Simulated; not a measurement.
# GaNH4Cl2: molecular dynamics (part 1 of 3)

GaNH4Cl2, computed with RKS B3LYP-D4/def2-SVP.

It belongs to a series of runs on one base structure; here: dynamics from the highest image of the converged band. Figures and captions count atoms from 1; the log counts them from 0 in places.

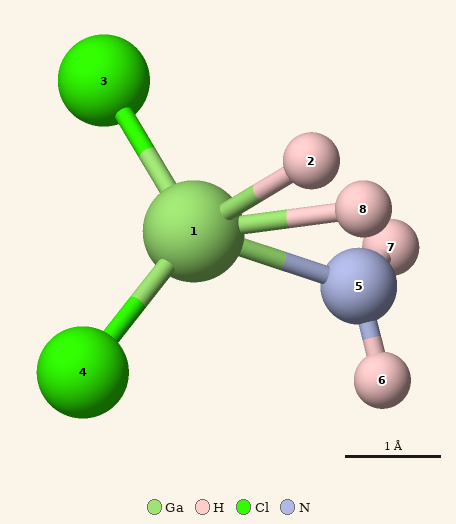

Fig. 1: The input geometry (ball-and-stick view, seen at a tilt; atoms are numbered from 1 in the order of the input). Sticks mark near contacts. Bond lengths as drawn: Cl–Ga 2.15 to 2.16 Å, Ga–H 1.87 to 1.88 Å, Ga–N 1.95 Å and H–N 1.02 Å.

Summary

- outcome: finished
- mean temperature over the second half: 1386 K
- trajectory: 200 steps, 100 fs
- ensemble: nve
- temperature in the input: 100.0 K
- time step: 0.5 fs
- potential energy (last step): −78968.2537 eV
- mean-field energy (last step): −78967.9080 eV
- largest force (length of the vector) (last step): 2.802 eV/Å
- hardware: 2 threads of Arm Neoverse V2, 24 GiB of memory available, shared host
- wall time: 8 min (CPU time 15 min)
- peak memory: 0.24 GiB

Remarks

So short a trajectory is not equilibrated.

Input file
```yaml
crystal:
  periodic: [false, false, false]
  atoms:
    - { symbol: Ga, position_ang: [0.059212, -0.404898, -0.08311] }
    - { symbol: H, position_ang: [-0.15797, 0.058932, 1.715192] }
    - { symbol: Cl, position_ang: [1.981861, 0.299531, -0.764037] }
    - { symbol: Cl, position_ang: [-1.746081, 0.070081, -1.158201] }
    - { symbol: "N", position_ang: [0.070584, -2.09818, 0.875854] }
    - { symbol: H, position_ang: [-0.688675, -2.766794, 0.734003] }
    - { symbol: H, position_ang: [0.955792, -2.6051, 0.936452] }
    - { symbol: H, position_ang: [-0.105322, -0.931672, 1.713547] }
basis:
  gaussian: { orbitals: def2-SVP }
hamiltonian:
  xc: b3lyp
  dispersion: d4
md:
  timestep: 0.5
  n_steps: 200
  ensemble: nve
  temperature: 100.0
  initial_velocities: maxwell_boltzmann
  seed: 5668
```

Launched with:
```bash
dft run input.yaml --threads 2 --pin off --max-ram 3072MiB --backend cpu --events-out ev --progress --plain --runs-dir out
```

Output
```
Engine: dft, aarch64-unknown-linux-gnu
Functional definition: B3LYP
  parameter a0 = 0.2
  parameter ax = 0.72
  parameter ac = 0.81
  exchange = (1 - a0 - ax)*slater_x + ax*b88_x + a0*exact_x
  correlation = (1 - ac)*vwn_rpa_c + ac*lyp_c
1047 factors; integrals over basis functions are off by at most 3.1e-4 eV
mean field evaluation 1: about -78960.3269 eV, gradient 5.9e1 eV
mean field evaluation 2: about -78942.1339 eV, gradient 1.0e2 eV
mean field evaluation 4: about -78966.9209 eV, gradient 6.1e0 eV
mean field evaluation 8: about -78966.9980 eV, gradient 2.9e-1 eV
mean field evaluation 16: about -78966.9982 eV, gradient 8.8e-5 eV
mean field -78966.99821985 eV, -2901.9836588256 hartree, gradient 8.8e-5 eV, S^2 0.000000; 0 other end points of the search recorded, 0 dependent functions left out
the calculation of the forces begins
reference -78966.99846762 eV, -2901.9836679311 hartree; 38, 38 occupied and 64, 64 virtual orbitals, 1047 factors
md step     0: t =     0.00 fs  T =   100.0 K  F+E_penalty+E_count = -78967.32983424 eV  E_kin = 0.077556 eV  conserved = -78967.25227824 eV  (26 SCF iters)
these checks for a lower state are left out or cut short: starts, cluster_reference, orbital_swaps, neighbouring_geometries, increment
1047 factors; integrals over basis functions are off by at most 3.3e-4 eV
mean field -78966.99760426 eV, -2901.9836362031 hartree, gradient 1.9e-5 eV, S^2 0.000000; 0 other end points of the search recorded, 0 dependent functions left out
the calculation of the forces begins
reference -78966.99785209 eV, -2901.9836453108 hartree; 38, 38 occupied and 64, 64 virtual orbitals, 1047 factors
md step     1: t =     0.50 fs  T =    98.6 K  F+E_penalty+E_count = -78967.32868242 eV  E_kin = 0.076453 eV  conserved = -78967.25222961 eV  (25 SCF iters)
[... from here on the SCF iterations and repeated set-up lines of each step are left out, up to the last step ...]
md step     2: t =     1.00 fs  T =    95.1 K  F+E_penalty+E_count = -78967.32589197 eV  E_kin = 0.073765 eV  conserved = -78967.25212688 eV  (25 SCF iters)
md step     3: t =     1.50 fs  T =    91.6 K  F+E_penalty+E_count = -78967.32304525 eV  E_kin = 0.071036 eV  conserved = -78967.25200939 eV  (25 SCF iters)
md step     4: t =     2.00 fs  T =    90.3 K  F+E_penalty+E_count = -78967.32197615 eV  E_kin = 0.070062 eV  conserved = -78967.25191371 eV  (24 SCF iters)
md step     5: t =     2.50 fs  T =    93.3 K  F+E_penalty+E_count = -78967.32419172 eV  E_kin = 0.072329 eV  conserved = -78967.25186286 eV  (25 SCF iters)
md step     6: t =     3.00 fs  T =   101.4 K  F+E_penalty+E_count = -78967.33049846 eV  E_kin = 0.078636 eV  conserved = -78967.25186252 eV  (25 SCF iters)
md step     7: t =     3.50 fs  T =   114.8 K  F+E_penalty+E_count = -78967.34091023 eV  E_kin = 0.089011 eV  conserved = -78967.25189953 eV  (26 SCF iters)
md step     8: t =     4.00 fs  T =   132.7 K  F+E_penalty+E_count = -78967.35486257 eV  E_kin = 0.102920 eV  conserved = -78967.25194277 eV  (29 SCF iters)
md step     9: t =     4.50 fs  T =   154.4 K  F+E_penalty+E_count = -78967.37171159 eV  E_kin = 0.119763 eV  conserved = -78967.25194906 eV  (29 SCF iters)
md step    10: t =     5.00 fs  T =   179.9 K  F+E_penalty+E_count = -78967.39142103 eV  E_kin = 0.139546 eV  conserved = -78967.25187523 eV  (29 SCF iters)
md step    11: t =     5.50 fs  T =   210.9 K  F+E_penalty+E_count = -78967.41523513 eV  E_kin = 0.163537 eV  conserved = -78967.25169855 eV  (29 SCF iters)
md step    12: t =     6.00 fs  T =   250.9 K  F+E_penalty+E_count = -78967.44602436 eV  E_kin = 0.194585 eV  conserved = -78967.25143916 eV  (29 SCF iters, 3 dispersion substeps)
md step    13: t =     6.50 fs  T =   305.3 K  F+E_penalty+E_count = -78967.48798561 eV  E_kin = 0.236816 eV  conserved = -78967.25116975 eV  (29 SCF iters, 3 dispersion substeps)
md step    14: t =     7.00 fs  T =   379.8 K  F+E_penalty+E_count = -78967.54555068 eV  E_kin = 0.294540 eV  conserved = -78967.25101104 eV  (29 SCF iters, 3 dispersion substeps)
md step    15: t =     7.50 fs  T =   477.7 K  F+E_penalty+E_count = -78967.62163596 eV  E_kin = 0.370522 eV  conserved = -78967.25111374 eV  (29 SCF iters, 3 dispersion substeps)
md step    16: t =     8.00 fs  T =   598.1 K  F+E_penalty+E_count = -78967.71550850 eV  E_kin = 0.463857 eV  conserved = -78967.25165170 eV  (29 SCF iters, 3 dispersion substeps)
md step    17: t =     8.50 fs  T =   731.9 K  F+E_penalty+E_count = -78967.82045537 eV  E_kin = 0.567659 eV  conserved = -78967.25279674 eV  (29 SCF iters, 3 dispersion substeps)
md step    18: t =     9.00 fs  T =   860.2 K  F+E_penalty+E_count = -78967.92174131 eV  E_kin = 0.667167 eV  conserved = -78967.25457412 eV  (27 SCF iters, 3 dispersion substeps)
md step    19: t =     9.50 fs  T =   954.9 K  F+E_penalty+E_count = -78967.99708244 eV  E_kin = 0.740594 eV  conserved = -78967.25648855 eV  (28 SCF iters, 3 dispersion substeps)
md step    20: t =    10.00 fs  T =   989.8 K  F+E_penalty+E_count = -78968.02480376 eV  E_kin = 0.767652 eV  conserved = -78967.25715152 eV  (28 SCF iters, 3 dispersion substeps)
md step    21: t =    10.50 fs  T =   965.4 K  F+E_penalty+E_count = -78968.00366571 eV  E_kin = 0.748718 eV  conserved = -78967.25494810 eV  (27 SCF iters, 3 dispersion substeps)
md step    22: t =    11.00 fs  T =   931.1 K  F+E_penalty+E_count = -78967.97271008 eV  E_kin = 0.722114 eV  conserved = -78967.25059614 eV  (27 SCF iters, 3 dispersion substeps)
md step    23: t =    11.50 fs  T =   964.7 K  F+E_penalty+E_count = -78967.99659290 eV  E_kin = 0.748155 eV  conserved = -78967.24843786 eV  (27 SCF iters, 3 dispersion substeps)
md step    24: t =    12.00 fs  T =  1100.8 K  F+E_penalty+E_count = -78968.10521878 eV  E_kin = 0.853764 eV  conserved = -78967.25145517 eV  (27 SCF iters, 3 dispersion substeps)
md step    25: t =    12.50 fs  T =  1287.6 K  F+E_penalty+E_count = -78968.25517220 eV  E_kin = 0.998573 eV  conserved = -78967.25659963 eV  (27 SCF iters, 3 dispersion substeps)
md step    26: t =    13.00 fs  T =  1432.6 K  F+E_penalty+E_count = -78968.37045188 eV  E_kin = 1.111084 eV  conserved = -78967.25936807 eV  (27 SCF iters, 3 dispersion substeps)
md step    27: t =    13.50 fs  T =  1478.5 K  F+E_penalty+E_count = -78968.40556017 eV  E_kin = 1.146678 eV  conserved = -78967.25888249 eV  (27 SCF iters, 3 dispersion substeps)
md step    28: t =    14.00 fs  T =  1425.4 K  F+E_penalty+E_count = -78968.36219540 eV  E_kin = 1.105476 eV  conserved = -78967.25671975 eV  (27 SCF iters, 3 dispersion substeps)
md step    29: t =    14.50 fs  T =  1308.7 K  F+E_penalty+E_count = -78968.26932368 eV  E_kin = 1.014951 eV  conserved = -78967.25437242 eV  (29 SCF iters, 3 dispersion substeps)
md step    30: t =    15.00 fs  T =  1171.6 K  F+E_penalty+E_count = -78968.16118168 eV  E_kin = 0.908666 eV  conserved = -78967.25251539 eV  (29 SCF iters, 3 dispersion substeps)
md step    31: t =    15.50 fs  T =  1050.6 K  F+E_penalty+E_count = -78968.06607210 eV  E_kin = 0.814790 eV  conserved = -78967.25128253 eV  (29 SCF iters, 3 dispersion substeps)
md step    32: t =    16.00 fs  T =   970.5 K  F+E_penalty+E_count = -78968.00329873 eV  E_kin = 0.752680 eV  conserved = -78967.25061827 eV  (29 SCF iters, 3 dispersion substeps)
md step    33: t =    16.50 fs  T =   945.2 K  F+E_penalty+E_count = -78967.98345681 eV  E_kin = 0.733021 eV  conserved = -78967.25043533 eV  (29 SCF iters, 3 dispersion substeps)
md step    34: t =    17.00 fs  T =   978.5 K  F+E_penalty+E_count = -78968.00952380 eV  E_kin = 0.758856 eV  conserved = -78967.25066773 eV  (29 SCF iters, 3 dispersion substeps)
md step    35: t =    17.50 fs  T =  1065.6 K  F+E_penalty+E_count = -78968.07777758 eV  E_kin = 0.826475 eV  conserved = -78967.25130269 eV  (29 SCF iters, 3 dispersion substeps)
md step    36: t =    18.00 fs  T =  1193.5 K  F+E_penalty+E_count = -78968.17805300 eV  E_kin = 0.925656 eV  conserved = -78967.25239690 eV  (28 SCF iters, 3 dispersion substeps)
md step    37: t =    18.50 fs  T =  1339.7 K  F+E_penalty+E_count = -78968.29310523 eV  E_kin = 1.039044 eV  conserved = -78967.25406099 eV  (28 SCF iters, 3 dispersion substeps)
md step    38: t =    19.00 fs  T =  1471.4 K  F+E_penalty+E_count = -78968.39751141 eV  E_kin = 1.141186 eV  conserved = -78967.25632530 eV  (27 SCF iters, 3 dispersion substeps)
md step    39: t =    19.50 fs  T =  1546.7 K  F+E_penalty+E_count = -78968.45835245 eV  E_kin = 1.199565 eV  conserved = -78967.25878706 eV  (28 SCF iters, 3 dispersion substeps)
md step    40: t =    20.00 fs  T =  1525.2 K  F+E_penalty+E_count = -78968.44296333 eV  E_kin = 1.182868 eV  conserved = -78967.26009552 eV  (28 SCF iters, 3 dispersion substeps)
md step    41: t =    20.50 fs  T =  1395.3 K  F+E_penalty+E_count = -78968.34021667 eV  E_kin = 1.082121 eV  conserved = -78967.25809549 eV  (28 SCF iters, 3 dispersion substeps)
md step    42: t =    21.00 fs  T =  1209.2 K  F+E_penalty+E_count = -78968.19003861 eV  E_kin = 0.937781 eV  conserved = -78967.25225787 eV  (26 SCF iters, 3 dispersion substeps)
md step    43: t =    21.50 fs  T =  1079.8 K  F+E_penalty+E_count = -78968.08445095 eV  E_kin = 0.837437 eV  conserved = -78967.24701418 eV  (25 SCF iters, 3 dispersion substeps)
md step    44: t =    22.00 fs  T =  1099.0 K  F+E_penalty+E_count = -78968.10059216 eV  E_kin = 0.852368 eV  conserved = -78967.24822455 eV  (26 SCF iters, 3 dispersion substeps)
md step    45: t =    22.50 fs  T =  1246.1 K  F+E_penalty+E_count = -78968.22091313 eV  E_kin = 0.966454 eV  conserved = -78967.25445881 eV  (26 SCF iters, 3 dispersion substeps)
md step    46: t =    23.00 fs  T =  1409.2 K  F+E_penalty+E_count = -78968.35217998 eV  E_kin = 1.092895 eV  conserved = -78967.25928495 eV  (28 SCF iters, 3 dispersion substeps)
md step    47: t =    23.50 fs  T =  1489.3 K  F+E_penalty+E_count = -78968.41500335 eV  E_kin = 1.155069 eV  conserved = -78967.25993477 eV  (29 SCF iters, 3 dispersion substeps)
md step    48: t =    24.00 fs  T =  1459.1 K  F+E_penalty+E_count = -78968.38947292 eV  E_kin = 1.131601 eV  conserved = -78967.25787237 eV  (29 SCF iters, 3 dispersion substeps)
md step    49: t =    24.50 fs  T =  1346.5 K  F+E_penalty+E_count = -78968.29945992 eV  E_kin = 1.044304 eV  conserved = -78967.25515606 eV  (29 SCF iters, 3 dispersion substeps)
md step    50: t =    25.00 fs  T =  1199.2 K  F+E_penalty+E_count = -78968.18290067 eV  E_kin = 0.930037 eV  conserved = -78967.25286371 eV  (29 SCF iters, 3 dispersion substeps)
md step    51: t =    25.50 fs  T =  1060.8 K  F+E_penalty+E_count = -78968.07399710 eV  E_kin = 0.822702 eV  conserved = -78967.25129481 eV  (30 SCF iters, 3 dispersion substeps)
md step    52: t =    26.00 fs  T =   962.7 K  F+E_penalty+E_count = -78967.99707869 eV  E_kin = 0.746652 eV  conserved = -78967.25042645 eV  (29 SCF iters, 3 dispersion substeps)
md step    53: t =    26.50 fs  T =   923.0 K  F+E_penalty+E_count = -78967.96598185 eV  E_kin = 0.715821 eV  conserved = -78967.25016129 eV  (28 SCF iters, 3 dispersion substeps)
md step    54: t =    27.00 fs  T =   947.2 K  F+E_penalty+E_count = -78967.98506602 eV  E_kin = 0.734638 eV  conserved = -78967.25042787 eV  (29 SCF iters, 3 dispersion substeps)
md step    55: t =    27.50 fs  T =  1030.1 K  F+E_penalty+E_count = -78968.05014427 eV  E_kin = 0.798914 eV  conserved = -78967.25123048 eV  (30 SCF iters, 3 dispersion substeps)
md step    56: t =    28.00 fs  T =  1155.1 K  F+E_penalty+E_count = -78968.14850680 eV  E_kin = 0.895843 eV  conserved = -78967.25266413 eV  (29 SCF iters, 3 dispersion substeps)
md step    57: t =    28.50 fs  T =  1293.4 K  F+E_penalty+E_count = -78968.25791160 eV  E_kin = 1.003076 eV  conserved = -78967.25483547 eV  (29 SCF iters, 3 dispersion substeps)
md step    58: t =    29.00 fs  T =  1403.4 K  F+E_penalty+E_count = -78968.34598951 eV  E_kin = 1.088414 eV  conserved = -78967.25757536 eV  (27 SCF iters, 3 dispersion substeps)
md step    59: t =    29.50 fs  T =  1437.3 K  F+E_penalty+E_count = -78968.37460661 eV  E_kin = 1.114741 eV  conserved = -78967.25986562 eV  (29 SCF iters, 3 dispersion substeps)
md step    60: t =    30.00 fs  T =  1363.5 K  F+E_penalty+E_count = -78968.31699270 eV  E_kin = 1.057490 eV  conserved = -78967.25950305 eV  (28 SCF iters, 3 dispersion substeps)
md step    61: t =    30.50 fs  T =  1205.7 K  F+E_penalty+E_count = -78968.18978469 eV  E_kin = 0.935096 eV  conserved = -78967.25468883 eV  (29 SCF iters, 3 dispersion substeps)
md step    62: t =    31.00 fs  T =  1063.6 K  F+E_penalty+E_count = -78968.07307269 eV  E_kin = 0.824882 eV  conserved = -78967.24819032 eV  (28 SCF iters, 3 dispersion substeps)
md step    63: t =    31.50 fs  T =  1053.2 K  F+E_penalty+E_count = -78968.06391013 eV  E_kin = 0.816854 eV  conserved = -78967.24705573 eV  (28 SCF iters, 3 dispersion substeps)
md step    64: t =    32.00 fs  T =  1193.5 K  F+E_penalty+E_count = -78968.17842625 eV  E_kin = 0.925595 eV  conserved = -78967.25283114 eV  (28 SCF iters, 3 dispersion substeps)
md step    65: t =    32.50 fs  T =  1383.1 K  F+E_penalty+E_count = -78968.33153669 eV  E_kin = 1.072639 eV  conserved = -78967.25889784 eV  (29 SCF iters, 3 dispersion substeps)
md step    66: t =    33.00 fs  T =  1504.3 K  F+E_penalty+E_count = -78968.42710947 eV  E_kin = 1.166637 eV  conserved = -78967.26047253 eV  (29 SCF iters, 3 dispersion substeps)
md step    67: t =    33.50 fs  T =  1511.5 K  F+E_penalty+E_count = -78968.43069945 eV  E_kin = 1.172277 eV  conserved = -78967.25842218 eV  (29 SCF iters, 3 dispersion substeps)
md step    68: t =    34.00 fs  T =  1429.9 K  F+E_penalty+E_count = -78968.36432955 eV  E_kin = 1.108989 eV  conserved = -78967.25534007 eV  (29 SCF iters, 3 dispersion substeps)
md step    69: t =    34.50 fs  T =  1311.9 K  F+E_penalty+E_count = -78968.27031938 eV  E_kin = 1.017480 eV  conserved = -78967.25283909 eV  (29 SCF iters, 3 dispersion substeps)
md step    70: t =    35.00 fs  T =  1204.6 K  F+E_penalty+E_count = -78968.18559201 eV  E_kin = 0.934206 eV  conserved = -78967.25138639 eV  (29 SCF iters, 3 dispersion substeps)
md step    71: t =    35.50 fs  T =  1137.0 K  F+E_penalty+E_count = -78968.13265783 eV  E_kin = 0.881825 eV  conserved = -78967.25083290 eV  (29 SCF iters, 3 dispersion substeps)
md step    72: t =    36.00 fs  T =  1121.4 K  F+E_penalty+E_count = -78968.12058195 eV  E_kin = 0.869733 eV  conserved = -78967.25084845 eV  (29 SCF iters, 3 dispersion substeps)
md step    73: t =    36.50 fs  T =  1158.1 K  F+E_penalty+E_count = -78968.14935979 eV  E_kin = 0.898168 eV  conserved = -78967.25119150 eV  (29 SCF iters, 3 dispersion substeps)
md step    74: t =    37.00 fs  T =  1239.9 K  F+E_penalty+E_count = -78968.21343526 eV  E_kin = 0.961610 eV  conserved = -78967.25182520 eV  (29 SCF iters, 3 dispersion substeps)
md step    75: t =    37.50 fs  T =  1353.3 K  F+E_penalty+E_count = -78968.30244025 eV  E_kin = 1.049543 eV  conserved = -78967.25289706 eV  (30 SCF iters, 3 dispersion substeps)
md step    76: t =    38.00 fs  T =  1476.1 K  F+E_penalty+E_count = -78968.39942638 eV  E_kin = 1.144831 eV  conserved = -78967.25459508 eV  (29 SCF iters, 3 dispersion substeps)
md step    77: t =    38.50 fs  T =  1575.7 K  F+E_penalty+E_count = -78968.47889826 eV  E_kin = 1.222044 eV  conserved = -78967.25685476 eV  (26 SCF iters, 3 dispersion substeps)
md step    78: t =    39.00 fs  T =  1612.3 K  F+E_penalty+E_count = -78968.50929863 eV  E_kin = 1.250438 eV  conserved = -78967.25886087 eV  (30 SCF iters, 3 dispersion substeps)
md step    79: t =    39.50 fs  T =  1557.6 K  F+E_penalty+E_count = -78968.46680189 eV  E_kin = 1.208046 eV  conserved = -78967.25875590 eV  (29 SCF iters, 3 dispersion substeps)
md step    80: t =    40.00 fs  T =  1428.3 K  F+E_penalty+E_count = -78968.36259661 eV  E_kin = 1.107745 eV  conserved = -78967.25485155 eV  (30 SCF iters, 3 dispersion substeps)
md step    81: t =    40.50 fs  T =  1307.1 K  F+E_penalty+E_count = -78968.26277869 eV  E_kin = 1.013736 eV  conserved = -78967.24904283 eV  (29 SCF iters, 3 dispersion substeps)
md step    82: t =    41.00 fs  T =  1299.4 K  F+E_penalty+E_count = -78968.25502908 eV  E_kin = 1.007766 eV  conserved = -78967.24726353 eV  (29 SCF iters, 3 dispersion substeps)
md step    83: t =    41.50 fs  T =  1435.3 K  F+E_penalty+E_count = -78968.36498568 eV  E_kin = 1.113150 eV  conserved = -78967.25183599 eV  (28 SCF iters, 3 dispersion substeps)
md step    84: t =    42.00 fs  T =  1634.5 K  F+E_penalty+E_count = -78968.52529583 eV  E_kin = 1.267637 eV  conserved = -78967.25765864 eV  (28 SCF iters, 3 dispersion substeps)
md step    85: t =    42.50 fs  T =  1786.0 K  F+E_penalty+E_count = -78968.64501224 eV  E_kin = 1.385121 eV  conserved = -78967.25989173 eV  (28 SCF iters, 3 dispersion substeps)
md step    86: t =    43.00 fs  T =  1834.4 K  F+E_penalty+E_count = -78968.68128631 eV  E_kin = 1.422672 eV  conserved = -78967.25861393 eV  (28 SCF iters, 3 dispersion substeps)
md step    87: t =    43.50 fs  T =  1790.5 K  F+E_penalty+E_count = -78968.64470625 eV  E_kin = 1.388637 eV  conserved = -78967.25606889 eV  (28 SCF iters, 3 dispersion substeps)
md step    88: t =    44.00 fs  T =  1695.7 K  F+E_penalty+E_count = -78968.56901147 eV  E_kin = 1.315136 eV  conserved = -78967.25387519 eV  (29 SCF iters, 3 dispersion substeps)
md step    89: t =    44.50 fs  T =  1590.5 K  F+E_penalty+E_count = -78968.48606122 eV  E_kin = 1.233525 eV  conserved = -78967.25253659 eV  (29 SCF iters, 3 dispersion substeps)
md step    90: t =    45.00 fs  T =  1501.6 K  F+E_penalty+E_count = -78968.41650199 eV  E_kin = 1.164597 eV  conserved = -78967.25190472 eV  (26 SCF iters, 3 dispersion substeps)
md step    91: t =    45.50 fs  T =  1442.8 K  F+E_penalty+E_count = -78968.37068387 eV  E_kin = 1.119013 eV  conserved = -78967.25167076 eV  (25 SCF iters, 3 dispersion substeps)
md step    92: t =    46.00 fs  T =  1419.6 K  F+E_penalty+E_count = -78968.35264207 eV  E_kin = 1.100993 eV  conserved = -78967.25164955 eV  (26 SCF iters, 3 dispersion substeps)
md step    93: t =    46.50 fs  T =  1432.3 K  F+E_penalty+E_count = -78968.36270589 eV  E_kin = 1.110847 eV  conserved = -78967.25185858 eV  (29 SCF iters, 3 dispersion substeps)
md step    94: t =    47.00 fs  T =  1476.2 K  F+E_penalty+E_count = -78968.39735961 eV  E_kin = 1.144899 eV  conserved = -78967.25246110 eV  (29 SCF iters, 3 dispersion substeps)
md step    95: t =    47.50 fs  T =  1538.8 K  F+E_penalty+E_count = -78968.44705485 eV  E_kin = 1.193404 eV  conserved = -78967.25365116 eV  (29 SCF iters, 3 dispersion substeps)
md step    96: t =    48.00 fs  T =  1596.7 K  F+E_penalty+E_count = -78968.49381261 eV  E_kin = 1.238346 eV  conserved = -78967.25546630 eV  (27 SCF iters, 3 dispersion substeps)
md step    97: t =    48.50 fs  T =  1617.2 K  F+E_penalty+E_count = -78968.51171689 eV  E_kin = 1.254274 eV  conserved = -78967.25744288 eV  (26 SCF iters, 3 dispersion substeps)
md step    98: t =    49.00 fs  T =  1569.2 K  F+E_penalty+E_count = -78968.47528321 eV  E_kin = 1.217022 eV  conserved = -78967.25826116 eV  (29 SCF iters, 3 dispersion substeps)
md step    99: t =    49.50 fs  T =  1448.7 K  F+E_penalty+E_count = -78968.37971802 eV  E_kin = 1.123544 eV  conserved = -78967.25617438 eV  (29 SCF iters, 3 dispersion substeps)
```
